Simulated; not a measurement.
# BClH6N2: the cost of one run

Program: an electronic-structure code. Level of theory: RKS PBE0-D4/6-31G*. These are calculated values, not measurements.

### Step 1. The structure to begin with

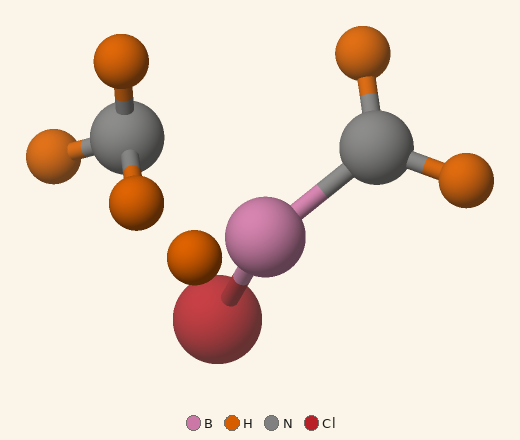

The starting structure, seen from a chosen angle (boron pink, hydrogen orange, nitrogen grey, chlorine red).

Structure file:

```xyz
10

B     0.0000    0.0000    0.0000
H     0.0000    0.0000    1.5400
N     1.3423    0.0000   -0.7750
H     1.8089   -0.9179   -1.0268
H     1.7937    0.9179   -1.0532
Cl   -1.6108    0.0000   -0.9300
N    -0.2314    1.7403    0.5833
H    -1.1621    2.2275    0.4417
H     0.5667    2.2503    1.0593
H    -0.1183    0.8900    1.5631
```

### Step 2. Pulling towards end A

Springs on the bonds that form and break draw the guess towards this end; the thresholds are loose.

File input.yaml:

```yaml
crystal:
  periodic: [false, false, false]
  atoms:
    - { symbol: B, position_ang: [0.0, 0.0, 0.0] }
    - { symbol: H, position_ang: [0.0, 0.0, 1.54] }
    - { symbol: "N", position_ang: [1.3423, 0.0, -0.775] }
    - { symbol: H, position_ang: [1.8089, -0.9179, -1.0268] }
    - { symbol: H, position_ang: [1.7937, 0.9179, -1.0532] }
    - { symbol: Cl, position_ang: [-1.6108, 0.0, -0.93] }
    - { symbol: "N", position_ang: [-0.2314, 1.7403, 0.5833] }
    - { symbol: H, position_ang: [-1.1621, 2.2275, 0.4417] }
    - { symbol: H, position_ang: [0.5667, 2.2503, 1.0593] }
    - { symbol: H, position_ang: [-0.1183, 0.89, 1.5631] }
basis:
  gaussian: { orbitals: "6-31G*" }
hamiltonian:
  xc: pbe0
  dispersion: d4
relax:
  f_tol: 0.15
  max_steps: 25
  restrain:
    - { distance: [0, 6], at: 2.75, k: 30.0 }
    - { distance: [9, 1], at: 1.86, k: 30.0 }
    - { distance: [0, 1], at: 1.19, k: 30.0 }
    - { distance: [9, 6], at: 1.06, k: 30.0 }
```

Started as:

```bash
$ dft run input.yaml --threads 2 --pin off --max-ram 3072MiB --backend cpu --events-out ev --progress --plain --runs-dir out
```

What time and memory should one allow on 2 threads of Arm Neoverse V2, shared host?

About 22 s, with a peak of 0.15 GiB.
